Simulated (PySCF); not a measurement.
# CH8SSi2: core binding energies at several levels of theory, part 4 of 4

PySCF 2.14.0. Atoms count from 0.

### Step 10. Core-electron binding energies: SCAN, non-relativistic

The job: settings as JSON, then the geometry in Å.

```
{"job": {"kind": "xps", "x2c": false}, "charge": 0, "multiplicity": 1}
C     -2.192866     0.381343     0.316449
Si    -0.445079     0.447713     0.975567
S      0.862708     0.707044    -0.722092
Si     2.740770     0.864267     0.307396
H     -2.443572     1.318077    -0.203469
H     -2.309828    -0.451991    -0.392242
H     -2.906919     0.239006     1.142479
H     -0.085433    -0.809970     1.700484
H     -0.264378     1.589703     1.924706
H      3.022181    -0.366854     1.105873
H      2.753315     2.039816     1.229356
H      3.783202     1.034099    -0.743633
```

Method: delta-SCF UKS SCAN, pcX-2 on the ionised atom, pcseg-1 elsewhere, non-relativistic.

What it wrote:

```text
ground state, core basis on atom 0 (C), 139 functions
  cycle   1  E = -1020.05513521  |g| = 4.45e-01
  cycle   2  E = -1020.00034962  |g| = 6.11e-01
  cycle   3  E = -1020.10799561  |g| = 5.13e-02
  cycle   4  E = -1020.10883230  |g| = 2.58e-02
  cycle   5  E = -1020.10905196  |g| = 7.30e-03
  cycle   6  E = -1020.10906412  |g| = 2.06e-03
  cycle   7  E = -1020.10906666  |g| = 7.97e-04
  cycle   8  E = -1020.10906578  |g| = 1.50e-04
  E(ground) = -1020.18700551 Eh
hole in C 1s of atom 0
  cycle   1  E = -1008.87038265  |g| = 1.50e+00
  cycle   2  E = -1008.25863755  |g| = 1.75e+00
  cycle   3  E = -1009.39208416  |g| = 3.19e-01
  cycle   4  E = -1009.42563611  |g| = 1.40e-01
  cycle   5  E = -1009.43741209  |g| = 4.95e-02
  cycle   6  E = -1009.43887285  |g| = 1.07e-02
  cycle   7  E = -1009.43893340  |g| = 5.64e-03
  cycle   8  E = -1009.43895700  |g| = 1.40e-03
  cycle   9  E = -1009.43895935  |g| = 7.64e-04
  cycle  10  E = -1009.43896035  |g| = 2.55e-04
  E(ion) = -1009.51621618 Eh   <S^2> = 0.7671   hole on atom = 1.000   binding energy = 290.367 eV
ground state, core basis on atom 1 (Si), 150 functions
  cycle   1  E = -1020.14718682  |g| = 2.71e-02
  cycle   2  E = -1020.14712760  |g| = 2.30e-02
  cycle   3  E = -1020.14726395  |g| = 8.04e-03
  cycle   4  E = -1020.14728689  |g| = 1.50e-03
  cycle   5  E = -1020.14728828  |g| = 2.69e-04
  E(ground) = -1020.18531019 Eh
hole in Si 1s of atom 1
  cycle   1  E = -951.36914125  |g| = 4.32e+00
  cycle   2  E = -951.11243262  |g| = 2.28e+00
  cycle   3  E = -951.72898753  |g| = 9.86e-01
  cycle   4  E = -952.32693679  |g| = 3.83e-01
  cycle   5  E = -952.41774717  |g| = 1.22e-01
  cycle   6  E = -952.42636851  |g| = 5.36e-02
  cycle   7  E = -952.42826542  |g| = 1.17e-02
  cycle   8  E = -952.42834715  |g| = 2.83e-03
  cycle   9  E = -952.42835154  |g| = 8.83e-04
  cycle  10  E = -952.42835292  |g| = 4.37e-04
  E(ion) = -952.47419239 Eh   <S^2> = 0.7526   hole on atom = 1.000   binding energy = 1842.513 eV
hole in Si 2p of atom 1
  cycle   1  E = -1015.86010355  |g| = 1.23e+00
  cycle   2  E = -1015.46692670  |g| = 1.29e+00
  cycle   3  E = -1016.07946859  |g| = 3.95e-01
  cycle   4  E = -1016.17995661  |g| = 1.29e-01
  cycle   5  E = -1016.18960633  |g| = 5.32e-02
  cycle   6  E = -1016.19155378  |g| = 1.15e-02
  cycle   7  E = -1016.19162982  |g| = 3.28e-03
  cycle   8  E = -1016.19163551  |g| = 6.40e-04
  cycle   9  E = -1016.19163740  |g| = 2.99e-04
  E(ion) = -1016.24151029 Eh   <S^2> = 0.7525   hole on atom = 1.002   binding energy = 107.316 eV
  2p3/2 = 107.068 eV   2p1/2 = 107.686 eV
ground state, core basis on atom 2 (S), 150 functions
  cycle   1  E = -1020.13605337  |g| = 5.43e-02
  cycle   2  E = -1020.13563995  |g| = 6.03e-02
  cycle   3  E = -1020.13647749  |g| = 9.96e-03
  cycle   4  E = -1020.13651224  |g| = 2.64e-03
  cycle   5  E = -1020.13651225  |g| = 7.91e-04
  cycle   6  E = -1020.13651256  |g| = 9.93e-05
  E(ground) = -1020.20229081 Eh
hole in S 1s of atom 2
  cycle   1  E = -928.20622503  |g| = 5.04e+00
  cycle   2  E = -928.48912086  |g| = 2.16e+00
  cycle   3  E = -928.90037127  |g| = 9.63e-01
  cycle   4  E = -929.37316767  |g| = 3.09e-01
  cycle   5  E = -929.42414098  |g| = 6.73e-02
  cycle   6  E = -929.42579942  |g| = 2.44e-02
  cycle   7  E = -929.42605751  |g| = 6.65e-03
  cycle   8  E = -929.42608032  |g| = 1.92e-03
  cycle   9  E = -929.42608208  |g| = 4.44e-04
  E(ion) = -929.48193581 Eh   <S^2> = 0.7513   hole on atom = 1.000   binding energy = 2468.627 eV
hole in S 2p of atom 2
  cycle   1  E = -1013.46992348  |g| = 1.53e+00
  cycle   2  E = -1013.35567383  |g| = 1.28e+00
  cycle   3  E = -1013.87577201  |g| = 2.73e-01
  cycle   4  E = -1013.91688203  |g| = 9.18e-02
  cycle   5  E = -1013.92148530  |g| = 3.30e-02
  cycle   6  E = -1013.92198644  |g| = 1.30e-02
  cycle   7  E = -1013.92208177  |g| = 3.11e-03
  cycle   8  E = -1013.92208783  |g| = 1.10e-03
  cycle   9  E = -1013.92208793  |g| = 3.47e-04
  E(ion) = -1013.99445979 Eh   <S^2> = 0.7535   hole on atom = 1.001   binding energy = 168.924 eV
  2p3/2 = 168.639 eV   2p1/2 = 169.855 eV
ground state, core basis on atom 3 (Si), 150 functions
  cycle   1  E = -1020.14552642  |g| = 2.49e-02
  cycle   2  E = -1020.14548534  |g| = 1.80e-02
  cycle   3  E = -1020.14556309  |g| = 9.81e-03
  cycle   4  E = -1020.14559573  |g| = 1.60e-03
  cycle   5  E = -1020.14559493  |g| = 3.47e-04
  E(ground) = -1020.18341659 Eh
hole in Si 1s of atom 3
  cycle   1  E = -951.36364898  |g| = 4.32e+00
  cycle   2  E = -951.07389033  |g| = 2.27e+00
  cycle   3  E = -951.70800565  |g| = 9.85e-01
  cycle   4  E = -952.30907858  |g| = 4.01e-01
  cycle   5  E = -952.41001435  |g| = 1.22e-01
  cycle   6  E = -952.41866792  |g| = 5.01e-02
  cycle   7  E = -952.42032506  |g| = 1.51e-02
  cycle   8  E = -952.42045803  |g| = 3.98e-03
  cycle   9  E = -952.42046718  |g| = 1.63e-03
  cycle  10  E = -952.42046785  |g| = 4.54e-04
  E(ion) = -952.46614938 Eh   <S^2> = 0.7528   hole on atom = 1.000   binding energy = 1842.681 eV
hole in Si 2p of atom 3
  cycle   1  E = -1015.85447690  |g| = 1.22e+00
  cycle   2  E = -1015.47408903  |g| = 1.26e+00
  cycle   3  E = -1016.05985210  |g| = 4.10e-01
  cycle   4  E = -1016.17093168  |g| = 1.33e-01
  cycle   5  E = -1016.18144962  |g| = 4.66e-02
  cycle   6  E = -1016.18292173  |g| = 1.34e-02
  cycle   7  E = -1016.18302874  |g| = 4.14e-03
  cycle   8  E = -1016.18303700  |g| = 1.36e-03
  cycle   9  E = -1016.18303889  |g| = 3.92e-04
  E(ion) = -1016.23316364 Eh   <S^2> = 0.7525   hole on atom = 1.002   binding energy = 107.492 eV
  2p3/2 = 107.250 eV   2p1/2 = 107.868 eV
```

Wall time 45 s (1 thread of Arm Neoverse N1, shared host); peak memory 0.55 GiB.

The holes in one table. −ε is the ground-state orbital energy:

```csv
hole,stands for,environment,ΔSCF (eV; 2p as the shell's mean),−ε (eV),⟨S²⟩
C1s on C0,C0,methyl carbon bonded to Si,290.37,273.5,0.767
Si1s on Si1,Si1,"silicon bonded to C, S, 2 H",1842.51,1789.7,0.753
Si2p on Si1,Si1,"silicon bonded to C, S, 2 H",107.27,96.7,0.752
S1s on S2,S2,sulfur bonded to 2 Si,2468.63,2407.2,0.751
S2p on S2,S2,sulfur bonded to 2 Si,169.04,157.8,0.754
Si1s on Si3,Si3,"silicon bonded to S, 3 H",1842.68,1789.8,0.753
Si2p on Si3,Si3,"silicon bonded to S, 3 H",107.46,96.8,0.753
```

With the spin-orbit splitting: Si1 2p3/2 107.07, 2p1/2 107.69 eV; S2 2p3/2 168.64, 2p1/2 169.86 eV; Si3 2p3/2 107.25, 2p1/2 107.87 eV. The table gives each 2p level as the mean over the whole 2p shell (two parts 2p3/2, one part 2p1/2), which differs a little from the single hole in the log.

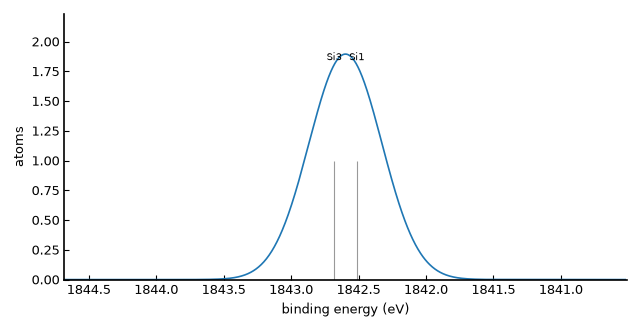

The Si1s photoelectron lines, weighted by the number of atoms. Lines are broadened to a width of 0.60 eV (Gaussian).

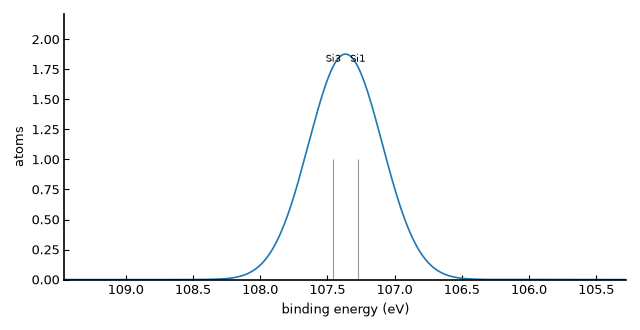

The Si2p photoelectron lines, weighted by the number of atoms. Lines are broadened to a width of 0.60 eV (Gaussian).

### Step 11. Outcome

This closing draws on all 4 parts.

| quantity | value |
| --- | --- |
| rotational constants (main isotopes) | 8.67, 1.57, 1.39 GHz |
| Si1s binding energies, SCAN/pcX-2 | Si3 1847.02, Si1 1846.86 eV |
| Si2p binding energies, SCAN/pcX-2 | Si3 107.41, Si1 107.23 eV |
| C1s binding energies, SCAN/pcX-2 | C0 290.47 eV |
| S1s binding energies, SCAN/pcX-2 | S2 2476.35 eV |
| S2p binding energies, SCAN/pcX-2 | S2 169.01 eV |
| Si1s binding energies, B3LYP/pcX-2 | Si3 1845.63, Si1 1845.47 eV |
| Si2p binding energies, B3LYP/pcX-2 | Si3 107.34, Si1 107.16 eV |
| C1s binding energies, B3LYP/pcX-2 | C0 290.52 eV |
| S1s binding energies, B3LYP/pcX-2 | S2 2474.15 eV |
| S2p binding energies, B3LYP/pcX-2 | S2 168.65 eV |
| Si1s binding energies, PBE0/pcX-2 | Si3 1844.81, Si1 1844.66 eV |
| Si2p binding energies, PBE0/pcX-2 | Si3 107.02, Si1 106.85 eV |
| C1s binding energies, PBE0/pcX-2 | C0 290.00 eV |
| S1s binding energies, PBE0/pcX-2 | S2 2473.59 eV |
| S2p binding energies, PBE0/pcX-2 | S2 168.52 eV |
| Si1s binding energies, PBE/pcX-2 | Si3 1843.62, Si1 1843.48 eV |
| Si2p binding energies, PBE/pcX-2 | Si3 106.66, Si1 106.49 eV |
| C1s binding energies, PBE/pcX-2 | C0 289.64 eV |
| S1s binding energies, PBE/pcX-2 | S2 2472.26 eV |
| S2p binding energies, PBE/pcX-2 | S2 168.15 eV |
| Si1s binding energies, HF/pcX-2 | Si3 1847.99, Si1 1847.78 eV |
| Si2p binding energies, HF/pcX-2 | Si3 106.93, Si1 106.72 eV |
| C1s binding energies, HF/pcX-2 | C0 290.28 eV |
| S1s binding energies, HF/pcX-2 | S2 2477.11 eV |
| S2p binding energies, HF/pcX-2 | S2 168.32 eV |
| Si1s binding energies, SCAN/pcX-1 | Si3 1847.09, Si1 1846.94 eV |
| Si2p binding energies, SCAN/pcX-1 | Si3 107.57, Si1 107.41 eV |
| C1s binding energies, SCAN/pcX-1 | C0 290.48 eV |
| S1s binding energies, SCAN/pcX-1 | S2 2476.38 eV |
| S2p binding energies, SCAN/pcX-1 | S2 169.14 eV |
| Si1s binding energies, SCAN/def2-TZVP | Si3 1850.86, Si1 1850.69 eV |
| Si2p binding energies, SCAN/def2-TZVP | Si3 107.64, Si1 107.45 eV |
| C1s binding energies, SCAN/def2-TZVP | C0 290.89 eV |
| S1s binding energies, SCAN/def2-TZVP | S2 2480.50 eV |
| S2p binding energies, SCAN/def2-TZVP | S2 169.47 eV |
| Si1s binding energies, SCAN/pcX-2, non-relativistic | Si3 1842.68, Si1 1842.51 eV |
| Si2p binding energies, SCAN/pcX-2, non-relativistic | Si3 107.46, Si1 107.27 eV |
| C1s binding energies, SCAN/pcX-2, non-relativistic | C0 290.37 eV |
| S1s binding energies, SCAN/pcX-2, non-relativistic | S2 2468.63 eV |
| S2p binding energies, SCAN/pcX-2, non-relativistic | S2 169.04 eV |

What this shows: Single values in the summary come from the first sound run of each kind (SCAN/pcX-2), which need not be the best level. The start of the PBE0/def2-SVP relaxation was shaken at random by about 0.01 Å, so part of the energy gained, and of the first lengths quoted, undoes that. Relaxing lowered the energy by 0.180 eV in 4 steps; the close pair that moved most is Si3–H11, from 1.426 to 1.490 Å. No frequency check was run at this level, so the end point may be a saddle. At SCAN/pcX-2: The Si1s levels kept as sound span 0.17 eV, from Si1 (silicon bonded to C, S, 2 H) up to Si3 (silicon bonded to S, 3 H). At B3LYP/pcX-2: The Si1s levels kept as sound span 0.16 eV, from Si1 (silicon bonded to C, S, 2 H) up to Si3 (silicon bonded to S, 3 H). At B3LYP/pcX-2: The Si2p levels kept as sound span 0.18 eV, from Si1 (silicon bonded to C, S, 2 H) up to Si3 (silicon bonded to S, 3 H). At PBE0/pcX-2: The Si2p levels kept as sound span 0.17 eV, from Si1 (silicon bonded to C, S, 2 H) up to Si3 (silicon bonded to S, 3 H). At PBE/pcX-2: Si3 (silicon bonded to S, 3 H) binds its Si1s electron 0.15 eV more tightly than Si1 (silicon bonded to C, S, 2 H). At PBE/pcX-2: Si3 (silicon bonded to S, 3 H) binds its Si2p electron 0.17 eV more tightly than Si1 (silicon bonded to C, S, 2 H). At HF/pcX-2: Si3 (silicon bonded to S, 3 H) binds its Si2p electron 0.21 eV more tightly than Si1 (silicon bonded to C, S, 2 H). At SCAN/pcX-1: Si3 (silicon bonded to S, 3 H) binds its Si2p electron 0.16 eV more tightly than Si1 (silicon bonded to C, S, 2 H). At SCAN/def2-TZVP: Si3 (silicon bonded to S, 3 H) binds its Si1s electron 0.18 eV more tightly than Si1 (silicon bonded to C, S, 2 H). At SCAN/pcX-2, non-relativistic: Si3 (silicon bonded to S, 3 H) binds its Si1s electron 0.17 eV more tightly than Si1 (silicon bonded to C, S, 2 H).
